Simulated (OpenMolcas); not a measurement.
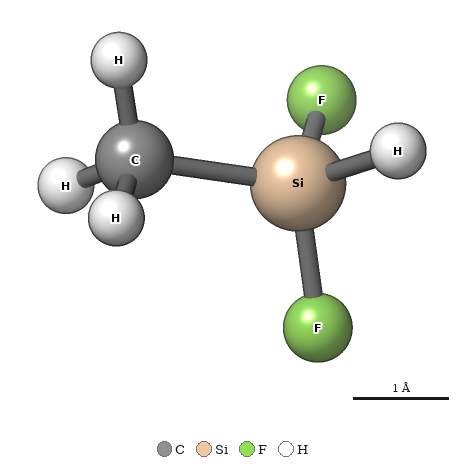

*The input geometry (ball-and-stick view, seen at a tilt).*

Bond lengths as drawn: C–H 1.09 Å, C–Si 1.84 Å, F–Si 1.59 Å and H–Si 1.48 Å.

# Single-point calculation of CH₄F₂Si (part 1 of 2)

- system: CH₄F₂Si, SMILES C[SiH](F)F
- method: CASPT2/ANO-RCC-VDZP, DKH2 (OpenMolcas 26.06)

The geometry comes from this level: PBE0-D4/def2-TZVP.

## The input
```
* CH4F2Si CASPT2
>>> EXPORT MOLCAS_PRINT=2

&GATEWAY
  Coord
  8
  angstrom
  C       -0.387100       0.881700      -0.174700
  Si       0.329300      -0.775200       0.180600
  F        1.916300      -0.678300       0.226700
  F       -0.035400      -1.783900      -0.994000
  H       -0.013400       1.269000      -1.125400
  H       -0.122700       1.591000       0.613300
  H       -1.476800       0.824400      -0.231400
  H       -0.118100      -1.385700       1.449000
  Basis=ANO-RCC-VDZP
  Group=NoSym
  RICD

&SEWARD

&RASSCF
  FileOrb=$CurrDir/step2.RasOrb
  Spin=1
  Nactel=8 0 0
  Inactive=17
  Ras2=7
  OrbListing=Nothing
  OrbAppear=Compact

&CASPT2
  IPEA=0
  Sig2=0.3
  Frozen=0
```

Command:
```bash
export MOLCAS_MEM=1860
pymolcas step10.inp > step10.log
```

## Log
```
--- Start Module: gateway ---

                                              &GATEWAY

                       available to each process: 1.9 GB of memory, 1 thread

++    Symmetry information:
      ---------------------

                    Character Table for C1

                             E
                    a        1  x, y, xy, Rz, z, xz, Ry, yz, Rx, I
--

++    Basis set information:
      ----------------------

      Basis set label: C.ANO-RCC...3S2P1D.

      Electronic valence basis set:
      ------------------
      Associated Effective Charge   6.000000 au
      Associated Actual Charge      6.000000 au
      Nuclear Model: Point charge

      Shell  nPrim  nBasis  Cartesian Spherical Contaminant
         s      14       3        X
         p       9       2        X
         d       4       1                 X

      Basis set label: SI.ANO-RCC...4S3P1D.

      Electronic valence basis set:
      ------------------
      Associated Effective Charge  14.000000 au
      Associated Actual Charge     14.000000 au
      Nuclear Model: Point charge

      Shell  nPrim  nBasis  Cartesian Spherical Contaminant
         s      17       4        X
         p      12       3        X
         d       5       1                 X

      Basis set label: F.ANO-RCC...3S2P1D.

      Electronic valence basis set:
      ------------------
      Associated Effective Charge   9.000000 au
      Associated Actual Charge      9.000000 au
      Nuclear Model: Point charge

      Shell  nPrim  nBasis  Cartesian Spherical Contaminant
         s      14       3        X
         p       9       2        X
         d       4       1                 X

      Basis set label: H.ANO-RCC...2S1P.

      Electronic valence basis set:
      ------------------
      Associated Effective Charge   1.000000 au
      Associated Actual Charge      1.000000 au
      Nuclear Model: Point charge

      Shell  nPrim  nBasis  Cartesian Spherical Contaminant
         s       8       2        X
         p       4       1        X
--

++    Molecular structure info:
      -------------------------

                    ************************************************
                    **** Cartesian Coordinates / bohr, angstrom ****
                    ************************************************

     Center  Label                x              y              z                     x              y              z
        1      C1              -0.731513       1.666172      -0.330135             -0.387100       0.881700      -0.174700
        2      SI2              0.622287      -1.464916       0.341285              0.329300      -0.775200       0.180600
        3      F3               3.621282      -1.281801       0.428401              1.916300      -0.678300       0.226700
        4      F4              -0.066896      -3.371082      -1.878388             -0.035400      -1.783900      -0.994000
        5      H5              -0.025322       2.398062      -2.126698             -0.013400       1.269000      -1.125400
        6      H6              -0.231869       3.006554       1.158969             -0.122700       1.591000       0.613300
        7      H7              -2.790748       1.557890      -0.437283             -1.476800       0.824400      -0.231400
        8      H8              -0.223177      -2.618593       2.738213             -0.118100      -1.385700       1.449000

                    ***************************************
                    *    InterNuclear Distances / bohr    *
                    ***************************************

               1 C1            2 SI2           3 F3            4 F4            5 H5            6 H6
    1 C1       0.000000
    2 SI2      3.476677        0.000000
    3 F3       5.311567        3.005843        0.000000
    4 F4       5.311566        3.005893        4.825871        0.000000
    5 H5       2.064463        4.629572        5.776474        5.774636        0.000000
    6 H6       2.064873        4.625174        5.811239        7.065904        3.347914        0.000000
    7 H7       2.064861        4.625184        7.065931        5.812996        3.347774        3.345819
    8 H8       5.294561        2.791245        4.679969        4.680135        6.990947        5.842634

               7 H7            8 H8
    7 H7       0.000000
    8 H8       5.841165        0.000000

                    *******************************************
                    *    InterNuclear Distances / angstrom    *
                    *******************************************

               1 C1            2 SI2           3 F3            4 F4            5 H5            6 H6
    1 C1       0.000000
    2 SI2      1.839778        0.000000
    3 F3       2.810760        1.590624        0.000000
    4 F4       2.810759        1.590650        2.553741        0.000000
    5 H5       1.092467        2.449864        3.056778        3.055806        0.000000
    6 H6       1.092684        2.447537        3.075175        3.739115        1.771640        0.000000
    7 H7       1.092678        2.447542        3.739130        3.076105        1.771566        1.770531
    8 H8       2.801761        1.477063        2.476533        2.476621        3.699450        3.091789

               7 H7            8 H8
    7 H7       0.000000
    8 H8       3.091011        0.000000

                    **************************************
                    *    Valence Bond Angles / degree    *
                    **************************************
                          Atom centers                 Phi
                      5 H5       1 C1       6 H6       108.34
                      5 H5       1 C1       7 H7       108.33
                      6 H6       1 C1       7 H7       108.23
--

            Nuclear Potential Energy            183.04794450 au

--- Stop Module: gateway /rc=_RC_ALL_IS_WELL_ ---
--- Module gateway spent 1 second ---

--- Start Module: seward ---

                                              &SEWARD

                       available to each process: 1.9 GB of memory, 1 thread

               SEWARD will generate:
                  Multipole Moment integrals up to order  2
                  Kinetic Energy integrals
                  Nuclear Attraction integrals (point charge)
                  One-Electron Hamiltonian integrals
                  Velocity integrals
                  Relativistic Douglas-Kroll-Hess integrals:
                    - Parametrization         : EXP
                    - DKH order of Hamiltonian: 2
                    - DKH order of Properties : 0
                         - multipole moment operators
                         - electric potential operators
                         - contact operators
                  Orbital angular momentum around (  0.8885  -1.2805  -0.2514 )
                  Velocity quadrupole around (  0.8885  -1.2805  -0.2514 )
                  Atomic mean-field integrals
                  RI decomposed two-electron repulsion integrals stored Cholesky style
                   - acCD auxiliary basis
                   - CD Threshold:   1.00E-04

                   Integrals are discarded if absolute value <: 1.00E-14
                   Integral cutoff threshold is set to       <: 1.00E-16

            Nuclear Potential Energy            183.04794450 au

      Basis set specifications :
      Symmetry species         a
      Basis functions           80

--- Stop Module: seward /rc=_RC_ALL_IS_WELL_ ---
--- Module seward spent 3 seconds ---

--- Start Module: rasscf ---

                                              &RASSCF

                       available to each process: 1.9 GB of memory, 1 thread

      Header of the ONEINT file:
      --------------------------

      OrdInt status: non-squared

      Cartesian coordinates in angstrom:
      -----------------------------------------------------
      No.  Label        X            Y            Z
      -----------------------------------------------------
       1   C1        -0.38710000   0.88170000  -0.17470000
       2   SI2        0.32930000  -0.77520000   0.18060000
       3   F3         1.91630000  -0.67830000   0.22670000
       4   F4        -0.03540000  -1.78390000  -0.99400000
       5   H5        -0.01340000   1.26900000  -1.12540000
       6   H6        -0.12270000   1.59100000   0.61330000
       7   H7        -1.47680000   0.82440000  -0.23140000
       8   H8        -0.11810000  -1.38570000   1.44900000
      -----------------------------------------------------
      Nuclear repulsion energy =  183.04794450

++    Wave function specifications:
      -----------------------------

      Number of closed shell electrons          34
      Number of electrons in active shells       8
      Max number of holes in RAS1 space          0
      Max nr of electrons in RAS3 space          0
      Number of inactive orbitals               17
      Number of active orbitals                  7
      Number of secondary orbitals              56
      Spin quantum number                      0.0
      State symmetry                             1
--

++    Orbital specifications:
      -----------------------

      Symmetry species                           1
                                                 a
      Frozen orbitals                            0
      Inactive orbitals                         17
      Active orbitals                            7
      RAS1 orbitals                              0
      RAS2 orbitals                              7
      RAS3 orbitals                              0
      Secondary orbitals                        56
      Deleted orbitals                           0
      Number of basis functions                 80
--

++    CI expansion specifications:
      ----------------------------

      Number of CSFs                           490
      Number of spin combinations              630
      Number of determinants                  1225
      Number of root(s) required                 1
      Root chosen for geometry opt.              1
      CI root used                               1

      highest root included in the CI            1
      max. size of the explicit Hamiltonian    200
--

++    Optimization specifications:
      ----------------------------

      RASSCF algorithm: LK RI/DF
      Maximum number of macro iterations       200
      Maximum number of SX iterations          100
      Threshold for RASSCF energy            1.000E-08
      Threshold for max MO rotation          1.000E-01
      Threshold for max BLB element          1.000E-04
      Level shift parameter                  5.000E-01
      Make Quasi-Newton update
--

      The MO-coefficients are taken from the file:
      step2.RasOrb
      Title: RASSCF average (pseudo-natural) orbitals

      Total molecular charge    0.00

      ************************************************************************************************************************
      *                                            Wave function control section                                             *
      ************************************************************************************************************************

                                         RASSCF iterations: Energy and convergence statistics
                                         ----------------------------------------------------

          iter iter root      energy       change     param      element    value   shift minimum  type update hh:mm:ss
 Nr of preliminary CI iterations:   3
        1   1    7    1  -529.09597519    0.00E+00   3.19E-04    4  24 1 -5.70E-05   0.00   0.00    SX    NO    0:00:00
        2   1    3    1  -529.09597519   -8.30E-10   1.12E-04    4  24 1 -1.95E-06   0.00   0.00    SX    NO    0:00:00
        3   1    3    1  -529.09597519   -8.38E-11   4.14E-05    4  43 1  3.98E-07   0.00   0.00    SX    NO    0:00:00
        4   3    5    1  -529.09597522   -2.11E-08*  1.42E-04    4  24 1  2.84E-05   0.00   0.00    SX    NO    0:00:00
        5   1    3    1  -529.09597522   -1.93E-10   7.42E-05    4  43 1  1.15E-06   0.00   1.48    QN   YES    0:00:00
      Convergence after  5 iterations
        6   1    3    1  -529.09597522   -3.54E-11   7.42E-05    4  24 1 -1.65E-06   0.00   1.48    QN   YES    0:00:00
```

The OpenMolcas run behind this (8 atoms in its input) took 17 s (wall time) on one thread of Intel Xeon Platinum 8259CL (Skylake/Cascade Lake). The host was shared with other jobs, which can slow a run.
